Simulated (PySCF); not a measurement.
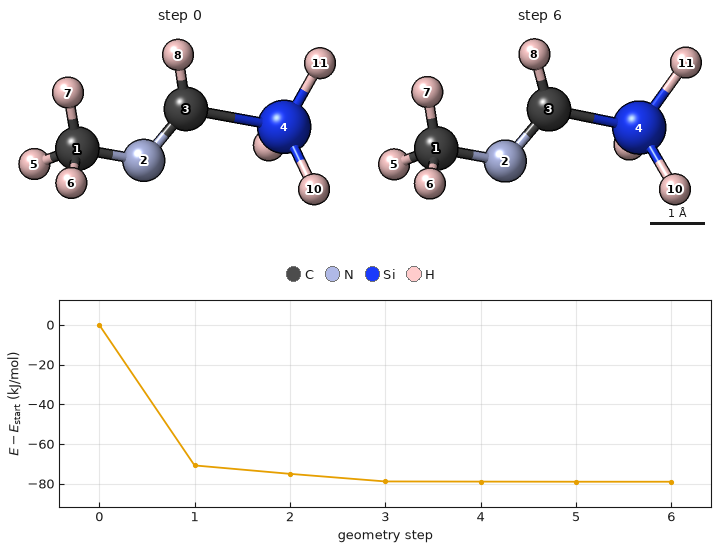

First and last geometry of a relaxation of C2H7NSi, with the history of the run. A ball-and-stick model, seen at a tilt.

The start comes from GFN2-xTB. Its atoms were then displaced at random by about 0.03 Å.

Theory: PBE0-D3(BJ)/def2-SVP geometry optimisation, gas phase (PySCF 2.14.0, density-fitted response routines). 

What do the curves and the structures tell?

Answer. It converged. The energy falls by 79.0 kJ/mol in 6 geometry steps. An H atom moves most after the best rigid fit: 0.12 Å. Largest moves by element: H 0.12 Å, Si 0.10 Å, C 0.08 Å, N 0.03 Å. Some distances before and after: C–Si 2.052 → 1.894 Å, H–Si 1.376 → 1.496 Å, C–H 1.189 → 1.102 Å, C–N 1.352 → 1.434 Å. Bond angles that change, for instance: Si–C–H 113.6° → 120.9°, H–Si–H 115.9° → 108.7°, N–C–H 128.1° → 120.8°.

The PBE0-D3(BJ)/def2-SVP geometry optimisation behind this (11 atoms in its input) took 17 s of wall time on one thread of Arm Neoverse V1, with a peak memory of 0.42 GiB. The host was shared with other jobs.
